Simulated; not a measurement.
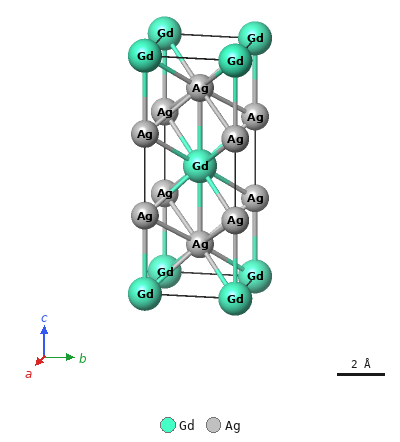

The structure as given in the input (ball-and-stick view of the cell 2 times as large as that of the calculation, set on its symmetry axes, seen slightly off an axis).

Run report: GdAg2, single-point calculation

GdAg2 (I4/mmm, 3 atoms in the cell), computed with DFT PBE, scalar-relativistic, plane waves, PAW, spin-polarised.

The structure was built on a prototype by a generator; it need not be a known phase. Figures and captions count atoms from 1; the log counts them from 0 in places.

### The input
```yaml
crystal:
  lattice:
    - [-1.98315, 1.98315, 5.2663]
    - [1.98315, -1.98315, 5.2663]
    - [1.98315, 1.98315, -5.2663]
  atoms:
    - { symbol: Gd, position: [0.0, 0.0, 0.0], spin: 7.67 }
    - { symbol: Ag, position: [0.3283608749, 0.3283608749, 0.0] }
    - { symbol: Ag, position: [0.6716391251, 0.6716391251, 0.0] }
basis:
  ecutwfc: 420
kpoints:
  mp_grid: { grid: [14, 14, 14] }
hamiltonian:
  xc: pbe
scf:
  occupations: { method: gaussian, width: 0.15 }
output:
  forces: true
  stress: true
  eigenvalues: true
  populations: true
  write_density: true
  write_potential: true
  elf: true
  volumetric_format: npy
magnetization:
  spin_polarized: true
```

Command:
```bash
dft run input.yaml --threads 4 --pin off --max-ram 10240MiB --backend cpu --events-out ev --progress --plain --runs-dir out
```

### What the program printed
```
Gd: projections on atomic orbitals take those of the free atom [Kr 4d10] 4f7 5s2 5p6 5d1 6s2, of charge +0.00 (hamiltonian.pseudopotentials.projection_atoms); the dataset's partial waves leave at most 2.5e-4 of an orbital's norm unspanned inside its sphere
Engine: dft, aarch64-unknown-linux-gnu
Pseudopotentials: kind: paw
Pseudopotential: Gd, paw, valence charge 18, recommended cutoff 420 eV (normal), Gd.paw
Pseudopotential: Ag, paw, valence charge 19, recommended cutoff 420 eV (normal), Ag.paw
Functional definition: PBE
  parameter kappa = 0.804
  parameter beta = 0.06672455060314922
  exchange = pbe_x(kappa = kappa, mu = beta*pi^2/3)
  correlation = pbe_c(beta = beta)
Crystal: 3 atoms, lattice volume = 82.847 Å³
Basis set: ecut = 420 eV, 1605 PW (Γ), exchange–correlation on 80×80×80 points (8 copies of the dense FFT grid, shifted against one another)
Bands: 39, of which v1, the nominal top of the filled ones, is band 28 counted from 1 (27 counted from 0)
Symmetry: 16 space group operations
Space group: I4/mmm (ITA 139), of the structure as read, at distance tolerance 4.4e-5 Å
Magnetic group: BNS 139.531 (UNI 1191), of the structure as read, at distance tolerance 4.4e-5 Å
k-points: 244 of 2744
Non-local potential: Gd, projectors of the file, l = 0: 3, l = 1: 2, l = 2: 2, l = 3: 3
Non-local potential: Ag, projectors of the file, l = 0: 3, l = 1: 2, l = 2: 2, l = 3: 1
PAW form: soft (Blöchl's): semilocal exchange-correlation on the pseudo side does not see the compensation charge
PAW one-centre angular grid: Gd, 590 points (default); XC on 64 Gauss nodes
PAW one-centre angular grid: Ag, 590 points (default); XC on 64 Gauss nodes
Initial density: superposition of atomic densities (chi_scale 0.1, normalization cell, long waves kept (reshape's long-wave potential 0.00 eV rms))
Starting moments: Σ|m| = 7.67 μB on 1 of 3 sites
Initial wavefunctions: pseudopotential atomic-orbital guess
Functional: x = pbe(κ = 0.804, μ = 0.2195149727645171), c = pbe(β = 0.06672455060314922)
SCF iter   1: F=—  HF=-24516.866498 eV  |F-HF|=—  |Δ(HF+E_count)|=         —  Δρ=6.48e-2 (↑6.48e-2 ↓6.04e-2)  dr2=2.08e1  dr2_m=3.83e-2  M=7.080 μB ∫|m|=7.233 μB  β_m=0.30  ethr=3.10e-3  ⟨swp⟩=5.5  Hψ=61674  notcnv=0
Mixer restart at iter 1: flushing history
preconditioner: auto → Kerker (q_TF=auto, 2.556 Å⁻¹)  [metal: Δε(μ)=0.002 eV  Ē_g=8.244 eV  σ=0.150 eV  W_gap=0.01  n_scr=32 (ndim 8)  ℏωp=25.1 eV  f_vac=0.000  D(μ)=7.45/eV (n_scr^D=102)]
spin=Collinear: Kerker preconditioning applied to the charge; magnetization (m = ρ↑ − ρ↓) channel mixes plain (no charge-response kernel on spin).
SCF iter   2: F=—  HF=-24514.075527 eV  |F-HF|=—  |Δ(HF+E_count)|=    2.79e0  Δρ=1.99e-2 (↑1.99e-2 ↓1.98e-2)  dr2=2.66e0  dr2_m=2.74e-2  M=7.042 μB ∫|m|=7.116 μB  β_m=0.36  ethr=3.10e-3  ⟨swp⟩=2.9  Hψ=41164  notcnv=0  defer=1066
SCF iter   3: F=—  HF=-24513.667448 eV  |F-HF|=—  |Δ(HF+E_count)|=   4.08e-1  Δρ=9.70e-3 (↑8.42e-3 ↓9.70e-3)  dr2=4.61e-1  dr2_m=1.64e-2  M=7.014 μB ∫|m|=7.066 μB  β_m=0.62  ethr=3.10e-3  ⟨swp⟩=2.0  Hψ=25456  notcnv=0  defer=1075
SCF iter   4: F=—  HF=-24513.648893 eV  |F-HF|=—  |Δ(HF+E_count)|=   1.86e-2  Δρ=7.33e-3 (↑4.24e-3 ↓7.33e-3)  dr2=1.16e-1  dr2_m=4.00e-3  M=7.011 μB ∫|m|=7.046 μB  β_m=0.62  ethr=8.23e-4  ⟨swp⟩=2.1  Hψ=31244  notcnv=0  defer=1100
SCF iter   5: F=—  HF=-24513.674020 eV  |F-HF|=—  |Δ(HF+E_count)|=   2.51e-2  Δρ=4.52e-3 (↑2.60e-3 ↓4.52e-3)  dr2=4.92e-2  dr2_m=3.64e-3  M=7.024 μB ∫|m|=7.058 μB  β_m=0.81  ethr=2.07e-4  ⟨swp⟩=2.1  Hψ=34566  notcnv=0  defer=1110
SCF iter   6: F=—  HF=-24513.687389 eV  |F-HF|=—  |Δ(HF+E_count)|=   1.34e-2  Δρ=2.88e-3 (↑2.88e-3 ↓2.72e-3)  dr2=3.05e-2  dr2_m=1.16e-4  M=7.085 μB ∫|m|=7.118 μB  β_m=0.89  ethr=8.79e-5  ⟨swp⟩=2.0  Hψ=32994  notcnv=0  defer=1158
SCF iter   7: F=—  HF=-24513.680941 eV  |F-HF|=—  |Δ(HF+E_count)|=   6.45e-3  Δρ=7.38e-4 (↑7.38e-4 ↓7.28e-4)  dr2=1.84e-3  dr2_m=1.61e-5  M=7.087 μB ∫|m|=7.120 μB  β_m=0.95  ethr=5.44e-5  ⟨swp⟩=2.2  Hψ=28199  notcnv=0  defer=1113
SCF iter   8: F=—  HF=-24513.680552 eV  |F-HF|=—  |Δ(HF+E_count)|=   3.90e-4  Δρ=1.43e-4 (↑9.12e-5 ↓1.43e-4)  dr2=3.33e-5  dr2_m=2.61e-6  M=7.085 μB ∫|m|=7.119 μB  β_m=0.97  ethr=3.29e-6  ⟨swp⟩=2.1  Hψ=28128  notcnv=0  defer=1113
SCF iter   9: F=—  HF=-24513.680611 eV  |F-HF|=—  |Δ(HF+E_count)|=   5.95e-5  Δρ=5.44e-5 (↑5.44e-5 ↓4.99e-5)  dr2=1.57e-5  dr2_m=1.13e-7  M=7.083 μB ∫|m|=7.117 μB  β_m=0.99  ethr=5.94e-8  ⟨swp⟩=2.0  Hψ=30600  notcnv=0  defer=1113
SCF iter  10: F=—  HF=-24513.680611 eV  |F-HF|=—  |Δ(HF+E_count)|=   3.73e-7  Δρ=1.26e-5 (↑1.11e-5 ↓1.26e-5)  dr2=6.15e-7  dr2_m=3.44e-8  M=7.083 μB ∫|m|=7.116 μB  β_m=0.99  ethr=2.80e-8  ⟨swp⟩=2.4  Hψ=28562  notcnv=0  defer=1113
SCF iter  11: F=—  HF=-24513.680611 eV  |F-HF|=—  |Δ(HF+E_count)|=   1.53e-7  Δρ=4.69e-6 (↑4.69e-6 ↓4.24e-6)  dr2=9.76e-8  dr2_m=4.42e-10  M=7.082 μB ∫|m|=7.116 μB  β_m=1.00  ethr=1.10e-9  ⟨swp⟩=2.0  Hψ=29031  notcnv=0  defer=1113
SCF iter  12: F=-24513.680611 eV  HF=-24513.680611 eV  |F-HF|=7.29e-8  |Δ(HF+E_count)|=   1.23e-8  Δρ=8.47e-6 (↑1.45e-6 ↓8.47e-6)  dr2=7.63e-8  dr2_m=1.27e-8  M=7.082 μB ∫|m|=7.116 μB  ethr=1.74e-10  ⟨swp⟩=12.8  Hψ=134672  notcnv=0
SCF 1 converged in 12 iterations: F = -24513.680611 eV  dr2 = 7.63e-8
  greatest PAW one-centre occupation: 1.000 electrons in one spin orbital (limit 2), on the Ag atom at site 2 (counted from 0), in its partial waves of l = 0
```

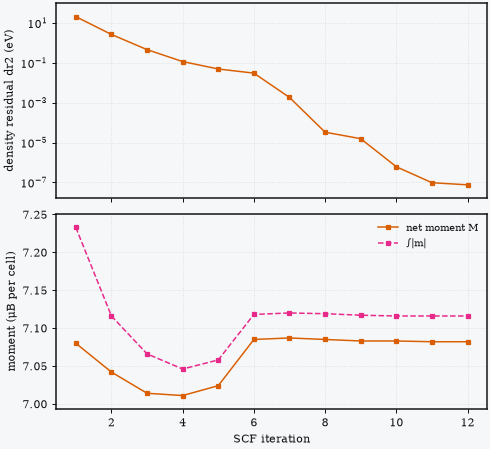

Convergence of the self-consistent field: density residual dr2 and magnetic moment against the SCF iteration. The residual falls at every step. The net moment stays at 7.1 μB per cell.

```
SCF converged after 12 iterations
Magnetization: 7.0822 μB (31.5411 up, 24.4589 down)
Absolute magnetization: 7.1169 μB (∫|ρ↑−ρ↓|, with the PAW one-centre terms)
Spin contamination: 0.0296 ħ² per cell (⟨S²⟩ above its minimum at these occupations)
Per-site moments (μB) at R_I (Å): [(6.936156989705798, 1.3764112736376088), (-0.0024275822840701265, 1.3424030966926934), (-0.0024275822840707545, 1.3424030966926934)]
Free energy (F): -24513.680611 eV
Harris-Foulkes:  -24513.680611 eV  (|F-HF|=7.29e-8)
Internal energy: -24513.638464 eV  (E = F + TS)
E sigma→0 (E₀):  -24513.659538 eV
Entropy (-TS):   -0.042147 eV (-14.049 meV/atom)
Fermi energy:    11.502522 eV
--- Per-component energies (eV) ---
  E_band       = -734.821027
  E_kinetic    = 1445.447407
  E_local      = -7759.693975  (includes V_loc(G=0)·N_el)
  E_nonlocal   = 455.842711
  E_hartree    = 3385.170630
  E_xc         = -597.387535
  E_vxc        = -715.075898  (∫ρ·V_xc dr)
  E_paw        = -14256.774637  (= ΣΔE_a)
  E_vpaw       = -931.672943  (= ΣTr[D̂ρ^β])
  E_aug_tail   = 0.000625  (compensation charges beyond the density's cutoff)
  E_ewald      = -7186.243691
  E_smearing   = -0.042147  (= −TS)
  E_closure    = 0.000000  (closes the sum)
  Σ components = -24513.680611   (vs F -24513.680611, Δ=0.00e0)
--- Forces (eV/Å), atoms counted from 1 ---
  atom   1  Gd    -0.00000000     0.00000000     0.00000000
  atom   2  Ag     0.00000000     0.00000000    -0.02018785
  atom   3  Ag     0.00000000     0.00000000     0.02018785
  max |Σ_I F_I| component: 2.78e-17 eV/Å
--- Stress (GPa, compression-positive) ---
       -7.515242       0.000000      -0.000000
        0.000000      -7.515242      -0.000000
        0.000000       0.000000      -9.633362
  P = ⅓ Tr σ = -8.2213 GPa (-82.213 kbar)
--- Band table (eV; the first three rows and the last of 488) ---
  k-point 0 ↑: bands = ["-80.3587", "-80.3569", "-43.8376", "-43.8279", "-43.8240", "-43.8240", "-43.8119", "-43.8119", "-34.1284", "-11.5458", "-11.4795", "-11.4795", "5.8142", "6.5238", "6.6264", "6.6264", "6.6433", "6.6523", "6.6849", "6.6849", "6.9573", "7.0471", "7.0978", "7.2795", "7.2841", "7.2841", "7.3779", "7.5320", "7.5320", "7.8469", "10.5281", "11.7796", "12.5926", "13.1163", "13.1163", "14.7567", "16.7875", "18.9660", "19.0565"]
  k-point 1 ↑: bands = ["-80.3586", "-80.3569", "-43.8375", "-43.8287", "-43.8241", "-43.8227", "-43.8125", "-43.8119", "-34.1278", "-11.5444", "-11.4864", "-11.4858", "5.9347", "6.5387", "6.6206", "6.6283", "6.6412", "6.6493", "6.6774", "6.6844", "6.9618", "7.0486", "7.0948", "7.2602", "7.2851", "7.3066", "7.3405", "7.5289", "7.5764", "7.8239", "10.6372", "11.8454", "12.2163", "12.9918", "13.6584", "14.5663", "16.8043", "18.0659", "18.5072"]
  k-point 2 ↑: bands = ["-80.3585", "-80.3570", "-43.8374", "-43.8300", "-43.8244", "-43.8202", "-43.8142", "-43.8119", "-34.1263", "-11.5404", "-11.5053", "-11.5035", "6.2645", "6.5766", "6.6027", "6.6291", "6.6329", "6.6520", "6.6653", "6.6832", "6.9810", "7.0605", "7.0683", "7.2574", "7.2895", "7.2897", "7.3232", "7.5163", "7.6453", "7.7966", "10.9322", "11.8680", "12.0453", "12.6481", "14.0048", "14.4154", "16.8528", "17.0599", "17.9530"]
  k-point 243 ↓: bands = ["-80.3625", "-80.3609", "-43.8409", "-43.8357", "-43.8280", "-43.8280", "-43.8157", "-43.8157", "-31.0706", "-9.3182", "-9.2141", "-9.2141", "6.7062", "6.7065", "7.0904", "7.1370", "7.1670", "7.1670", "7.5302", "7.5691", "7.5691", "7.7479", "7.8062", "8.1625", "11.7229", "11.7417", "11.7616", "11.7616", "11.7916", "11.7916", "11.8357", "12.5972", "14.2813", "14.9219", "14.9219", "15.7835", "16.2144", "16.2144", "18.4459"]
--- Löwdin populations: 3 sites ---
  site symbol       q [e]    m [muB]
     0     Gd     17.9598     7.1125
     1     Ag     18.8669    -0.0249
     2     Ag     18.8669    -0.0249
  spilling = 0.005470 (of n_electrons = 56.000000)
```

### File populations.tsv
```
# site	symbol	l	j	q_up	q_dn
# orbitals = lowdin
# n_electrons = 56.000000
# spilling = 0.005470
# projection_atom_Gd: [Kr 4d10] 4f7 5s2 5p6 5d1 6s2
0	Gd	0_5S	-	0.992604	0.994090
0	Gd	0_6S	-	0.448772	0.402201
0	Gd	1_5P	-	2.996391	2.992706
0	Gd	2_5D	-	1.100299	0.827831
0	Gd	3_4F	-	6.998089	0.206813
1	Ag	0_4S	-	0.995100	0.994896
1	Ag	0_5S	-	0.522202	0.543929
1	Ag	1_4P	-	2.997322	2.996849
1	Ag	2_4D	-	4.906388	4.910261
2	Ag	0_4S	-	0.995100	0.994896
2	Ag	0_5S	-	0.522202	0.543929
2	Ag	1_4P	-	2.997322	2.996849
2	Ag	2_4D	-	4.906388	4.910261
```

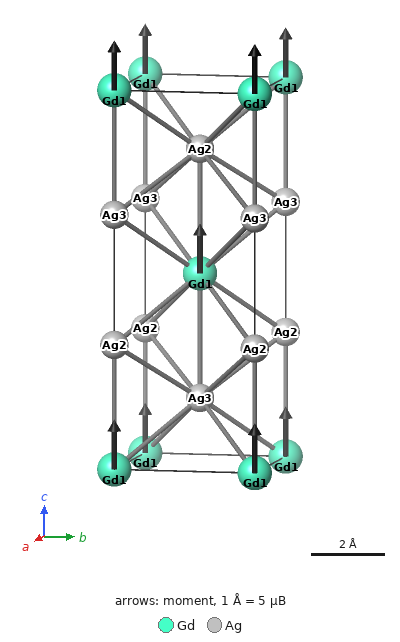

Magnetic moments of the sites as black arrows (ball-and-stick view of the cell 2 times as large as that of the calculation, set on its symmetry axes, seen slightly off an axis; atoms are numbered from 1 in the order of the input); small moments hardly show. The run is collinear, so the axis drawn is arbitrary. Site moments: Gd1 (6.94 μB). They are counted near the atoms and needn't add up to the moment of the cell.

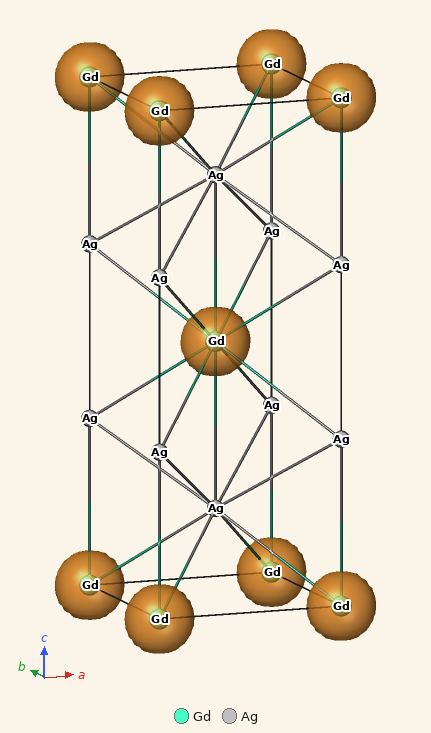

Isosurfaces of the spin density at +1 (orange) and −1 e/Å³ (purple), seen slightly off an axis. Sticks mark near contacts. The outline is the cell set on symmetry axes. The cell of the calculation (3 atoms) carries 7.1 μB net. Only one sign reaches the isovalue. The fields are those of the smooth PAW valence density.

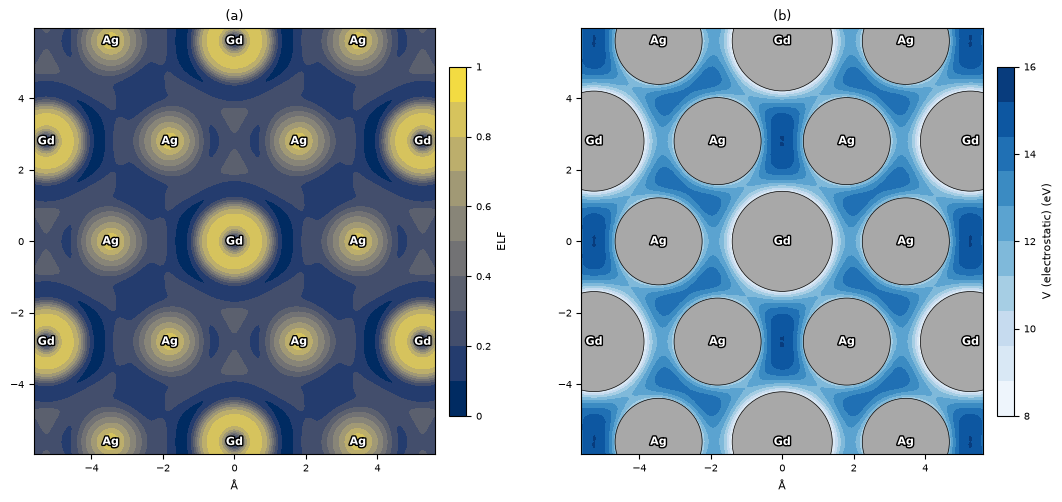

(a) ELF; (b) electrostatic potential (local pseudopotential plus Hartree) felt by an electron on the (11̄0) plane of the conventional cell. Grey discs, where drawn, cover atomic cores. The section cuts through Gd and Ag sites. Ag–Ag (3.25 Å): the ELF is about 0.15 at the midpoint; no shared electron pair. Gd–Ag (3.34 Å): the ELF is about 0.20 at the midpoint; no localised pair between them. Gd–Ag (3.46 Å): the ELF is about 0.15 at the midpoint (no shared electron pair). The strong features right at Gd and Ag lie inside the PAW spheres (semicore, d or f shells) and say nothing about bonding. Outside the cores the potential energy rises away from the atoms and is highest about 1.8 Å from the nearest atoms; outside the discs it spans about 7 eV, and its zero is arbitrary.

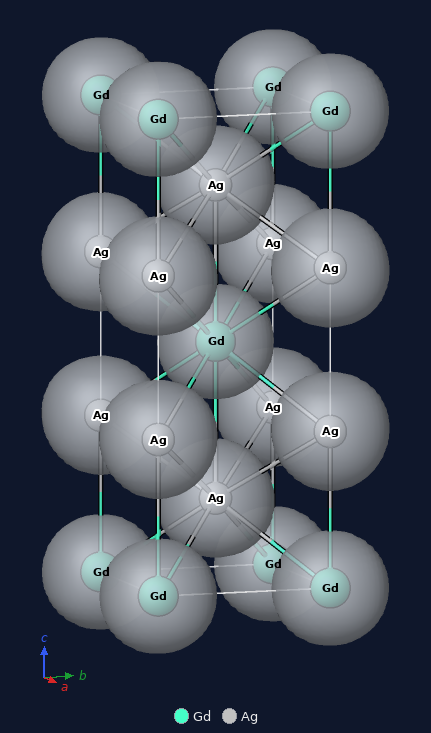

Isosurface of the valence charge density (pseudo) at 0.2 e/Å³ (grey), seen slightly off an axis. Sticks mark near contacts. The outline is the cell set on symmetry axes. At this value the density breaks into separate islands; it holds about 90 % of the electrons treated as valence (semicore included). It is pinched off along the Ag–Ag (3.25 Å), Gd–Ag (3.34 Å) and Gd–Ag (3.46 Å) contacts. On the grid the lowest density along these lines, outside the cores, is 0.12 e/Å³ (Ag–Ag, 3.25 Å), 0.12 e/Å³ (Gd–Ag, 3.34 Å) and 0.09 e/Å³ (Gd–Ag, 3.46 Å).

### Key numbers

| quantity | value |
| --- | --- |
| outcome | converged |
| space group (tolerance 0.01 Å) | I4/mmm (139) |
| electrons treated | 56 |
| free energy | −24513.6806 eV |
| Fermi energy | 11.503 eV |
| gap on the k-point mesh | none (metallic) |
| net moment of the cell | 7.08 μB |
| integrated absolute moment | 7.12 μB |
| pressure | −8.22 GPa |
| largest force (length of the vector) | 0.020 eV/Å |
| hardware | 4 threads of Arm Neoverse V1, 24 GiB of memory available, shared host |
| wall time | 48 s (CPU time 3.1 min) |
| peak memory | 1.2 GiB |

The cell is under a tension of 8.2 GPa at this level, so it is not at its equilibrium volume.
